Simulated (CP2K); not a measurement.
# MNDO run of C2H4FNO2 (SMILES O/C=N/C(O)F)

What is the energy change on altering one bond length of C2H4FNO2 at MNDO? 

The calculation is run with CP2K 2026.2.

4 further runs of the same task are left out: 2 that didn't finish, 2 set aside as unsound or not needed.

### Step 1. Starting point

The species is C2H4FNO2 (10 atoms), meant as a singlet with charge 0. SMILES: `O/C=N/C(O)F`. The coordinates come from a GFN2-xTB relaxation. This is one conformer, not always the lowest.

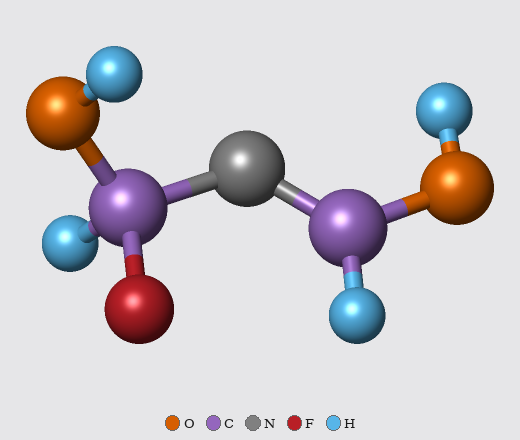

Viewed from a chosen angle; oxygen orange, carbon purple, nitrogen grey, fluorine red, hydrogen blue.

### Step 2. Energy and gradient at MNDO

job.inp

```
&GLOBAL
    PROJECT job
    RUN_TYPE ENERGY_FORCE
    PRINT_LEVEL MEDIUM
&END GLOBAL

&FORCE_EVAL
    METHOD Quickstep
    &DFT
        CHARGE 0
        MULTIPLICITY 1
        &QS
            METHOD MNDO
            EPS_DEFAULT 1.0E-10
            &SE
                &COULOMB
                    CUTOFF [angstrom] 50
                    RC_RANGE [angstrom] 0
                &END COULOMB
                &EXCHANGE
                    CUTOFF [angstrom] 50
                    RC_RANGE [angstrom] 0
                &END EXCHANGE
            &END SE
        &END QS
        &POISSON
            PERIODIC NONE
            POISSON_SOLVER ANALYTIC
        &END POISSON
        &SCF
            SCF_GUESS ATOMIC
            EPS_SCF 1.0E-07
            MAX_SCF 100
            &DIAGONALIZATION
                ALGORITHM STANDARD
            &END DIAGONALIZATION
            &MIXING
                METHOD DIRECT_P_MIXING
                ALPHA 0.4
            &END MIXING
        &END SCF
        &PRINT
            &MOMENTS
                PERIODIC F
                REFERENCE COM
                MAX_MOMENT 1
            &END MOMENTS
            &MO ON
                ENERGIES T
                OCCUPATION_NUMBERS T
                NDIGITS 6
                &EACH
                    QS_SCF 0
                &END EACH
                ADD_LAST NUMERIC
            &END MO
            &HIRSHFELD OFF
            &END HIRSHFELD
        &END PRINT
    &END DFT
    &SUBSYS
        &CELL
            ABC [angstrom] 12.6 14.4 12.4
            PERIODIC NONE
        &END CELL
        &COORD
            O      0.536180    -2.351670    -0.313100
            C      0.492700    -1.129500     0.175940
            N     -0.391710    -0.308050    -0.186320
            C     -0.481080     1.008900     0.309070
            O     -0.624130     1.929310    -0.676060
            F      0.642790     1.343510     1.086270
            H     -0.192680    -2.476190    -0.941080
            H      1.288350    -0.941650     0.899330
            H     -1.346210     1.104460     0.980340
            H      0.075800     1.820890    -1.334390
        &END COORD
        &TOPOLOGY
            &CENTER_COORDINATES
            &END CENTER_COORDINATES
        &END TOPOLOGY
    &END SUBSYS
    &PRINT
        &FORCES ON
        &END FORCES
    &END PRINT
&END FORCE_EVAL
```

Command:

```bash
OMP_NUM_THREADS=1 cp2k.psmp -i job.inp -o job.out
```

What it wrote:

```text
CP2K| version string:                                       CP2K version 2026.2
[...]
 GLOBAL| Method name                                                        CP2K
[...]
 GLOBAL| Run type                                                   ENERGY_FORCE
[...]
                             - Atoms:                                         10
[...]
                             - Spherical basis functions:                     28
[...]
 Number of electrons:                                                         36
[...]
     1 P_Mix/Diag. 0.40E+00    0.0     0.65644771       -51.3158968593 -5.13E+01
[...]
    18 DIIS/Diag.  0.25E-07    0.0     0.00000008       -60.4152689465 -1.42E-13
  *** SCF run converged in    18 steps ***
  Core-core repulsion energy [eV]:                           3285.38089564619713
  Core Hamiltonian energy [eV]:                             -2725.51162961650243
  Two-electron integral energy [eV]:                        -4407.70468026264462
  Electronic energy [eV]:                                   -4929.36396974782474
  Total energy [eV]:                                        -1643.98307410162738
  Atomic reference energy [eV]:                              1638.35645410749271
  Heat of formation [kcal/mol]:                              -129.75294978696425
[...]
 SE_DIPOLE| Moment [Debye]         -0.42271763       1.67542135       0.53394222
 SE_DIPOLE| Derivative [a.u.]       0.00000000       0.00000000       0.00000000
 ENERGY| Total FORCE_EVAL ( QS ) energy [hartree]            -60.415268946548878
 FORCES| Atomic forces [hartree/bohr]
 FORCES|   Atom     x               y               z               |f|
 FORCES|      1 -2.64581500E-02 -3.12604911E-02 -3.30393581E-02   5.26198745E-02
 FORCES|      2  5.47424918E-02 -1.60601149E-02  3.79157499E-02   6.85001591E-02
 FORCES|      3 -4.52555955E-02  2.45852067E-03 -4.18166802E-02   6.16664251E-02
 FORCES|      4  2.86137480E-02  2.85858917E-02  6.48086157E-02   7.63940865E-02
 FORCES|      5  2.34282271E-02  1.79107769E-02 -4.32004714E-02   5.23063904E-02
 FORCES|      6 -2.13271822E-02  3.51052319E-03 -2.03048277E-02   2.96556656E-02
 FORCES|      7  1.49383406E-02 -1.32681876E-02  6.03173259E-03   2.08705683E-02
 FORCES|      8  1.42595113E-02 -3.53407489E-03  1.03114134E-02   1.79484984E-02
 FORCES|      9 -2.69270288E-02  1.04026685E-04  1.66954969E-02   3.16830447E-02
 FORCES|     10 -1.60143623E-02  1.15531292E-02  2.59832882E-03   1.99169753E-02
 FORCES| Sum     2.77555756E-16 -1.94289029E-16  2.77555756E-16
 FORCES| Total atomic force                                       4.37975596E-16
[...]
```

Wall time 0.28 s (1 thread of Arm Neoverse V1, shared host).

### Step 3. The distorted shape

job.inp

```
&GLOBAL
  PROJECT_NAME job
  RUN_TYPE ENERGY_FORCE
  PRINT_LEVEL MEDIUM
&END

&FORCE_EVAL
  METHOD QUICKSTEP
  &DFT
    CHARGE 0
    MULTIPLICITY 1
    &QS
      METHOD MNDO
      EPS_DEFAULT 1.0E-10
      &SE
        &COULOMB
          CUTOFF [angstrom] 50
          RC_RANGE [angstrom] 0
        &END
        &EXCHANGE
          CUTOFF [angstrom] 50
          RC_RANGE [angstrom] 0
        &END
      &END
    &END
    &POISSON
      PERIODIC NONE
      POISSON_SOLVER ANALYTIC
    &END
    ! self-consistent field
    &SCF
      SCF_GUESS ATOMIC
      EPS_SCF 1.0E-07
      MAX_SCF 100
      &DIAGONALIZATION
        ALGORITHM STANDARD
      &END
      &MIXING
        METHOD DIRECT_P_MIXING
        ALPHA 0.4
      &END
    &END
    ! extra output
    &PRINT
      &MOMENTS
        PERIODIC F
        REFERENCE COM
        MAX_MOMENT 1
      &END
      &MO ON
        ENERGIES T
        OCCUPATION_NUMBERS T
        NDIGITS 6
        &EACH
          QS_SCF 0
        &END
        ADD_LAST NUMERIC
      &END
      &HIRSHFELD OFF
      &END
    &END
  &END
  ! atoms, cell and kinds
  &SUBSYS
    &CELL
      ABC [angstrom] 12.6 14.5 12.7
      PERIODIC NONE
    &END
    &COORD
      O      1.265035    -2.227151     0.314875
      C      1.221555    -1.004981     0.803915
      N      0.337145    -0.183531     0.441655
      C      0.247775     1.133419     0.937045
      O      0.104725     2.053829    -0.048085
      F      1.371645     1.468029     1.714245
      H     -0.192680    -2.476190    -0.941080
      H      2.017205    -0.817131     1.527305
      H     -0.617355     1.228979     1.608315
      H      0.804655     1.945409    -0.706415
    &END
    &TOPOLOGY
      &CENTER_COORDINATES
      &END
    &END
  &END
  ! extra output
  &PRINT
    &FORCES ON
    &END
  &END
&END
```

Command:

```bash
OMP_NUM_THREADS=1 cp2k.psmp -i job.inp -o job.out
```

What it wrote:

```text
CP2K| version string:                                       CP2K version 2026.2
[...]
 GLOBAL| Method name                                                        CP2K
[...]
 GLOBAL| Run type                                                   ENERGY_FORCE
[...]
                             - Atoms:                                         10
[...]
                             - Spherical basis functions:                     28
[...]
 Number of electrons:                                                         36
[...]
     1 P_Mix/Diag. 0.40E+00    0.0     0.89986090       -51.6106555673 -5.16E+01
[...]
    25 DIIS/Diag.  0.34E-07    0.0     0.00000005       -60.2050364604  1.14E-13
  *** SCF run converged in    25 steps ***
  Core-core repulsion energy [eV]:                           3239.42522521528508
  Core Hamiltonian energy [eV]:                             -2723.80052847786919
  Two-electron integral energy [eV]:                        -4307.77410791694183
  Electronic energy [eV]:                                   -4877.68758243634056
  Total energy [eV]:                                        -1638.26235722105480
  Atomic reference energy [eV]:                              1638.35645410749271
  Heat of formation [kcal/mol]:                                 2.16992592245944
[...]
 SE_DIPOLE| Moment [Debye]          0.97331587       2.68498905       2.04214253
 SE_DIPOLE| Derivative [a.u.]       0.00000000       0.00000000       0.00000000
 ENERGY| Total FORCE_EVAL ( QS ) energy [hartree]            -60.205036460368618
 FORCES| Atomic forces [hartree/bohr]
 FORCES|   Atom     x               y               z               |f|
 FORCES|      1 -6.33093243E-02  5.91392413E-03 -4.63794753E-02   7.87026097E-02
 FORCES|      2  5.50816257E-02 -8.51439793E-02  8.54511867E-03   1.01766899E-01
 FORCES|      3 -5.37722619E-02  6.77447547E-03 -4.68830925E-02   7.16615241E-02
 FORCES|      4  2.96057163E-02  2.28375109E-02  6.49821777E-02   7.49715530E-02
 FORCES|      5  2.31147967E-02  1.96517684E-02 -4.45249090E-02   5.38790623E-02
 FORCES|      6 -2.12480555E-02  4.61126143E-03 -1.97551136E-02   2.93769996E-02
 FORCES|      7  5.81776444E-02  1.36374041E-02  5.17213514E-02   7.90298380E-02
 FORCES|      8  1.52282748E-02 -4.75302082E-04  1.24499049E-02   1.96755279E-02
 FORCES|      9 -2.68364282E-02  9.60953027E-04  1.68313451E-02   3.16924515E-02
 FORCES|     10 -1.60419879E-02  1.12319839E-02  3.01269251E-03   1.98136104E-02
 FORCES| Sum     2.77555756E-17  8.60422844E-16  1.33226763E-15
 FORCES| Total atomic force                                       1.58620140E-15
[...]
```

Run time: 0.29 s. Hardware: 1 thread of Arm Neoverse V1, shared host.

### Step 4. What came out

At MNDO:

| quantity | value |
| --- | --- |
| first shape: total energy | -60.41527 Eh |
| first shape: dipole moment | 1.81 D |
| first shape: HOMO energy | -11.48 eV |
| first shape: heat of formation at this unrelaxed shape | -129.8 kcal/mol |
| first shape: largest force on an atom | 3.928 eV/Å |
| distorted shape: total energy | -60.20504 Eh |
| distorted shape: dipole moment | 3.51 D |
| distorted shape: HOMO energy | -10.61 eV |
| distorted shape: heat of formation at this unrelaxed shape | 2.2 kcal/mol |
| distorted shape: largest force on an atom | 5.233 eV/Å |
| energy change with the O1–H7 bond stretched from 0.970 to 1.940 Å | 5.721 eV |

One bond (distorted shape) is far stretched, which a spin-restricted single reference describes badly. With the O1–H7 bond stretched from 0.970 to 1.940 Å the energy rises by 5.72 eV (552 kJ/mol). The first shape isn't relaxed at this level, so the change isn't measured from a minimum. A restricted reference can't describe the breaking bond well at this length. The largest force (first shape) is 3.93 eV/Å: the shape isn't a stationary point for this species at this level.
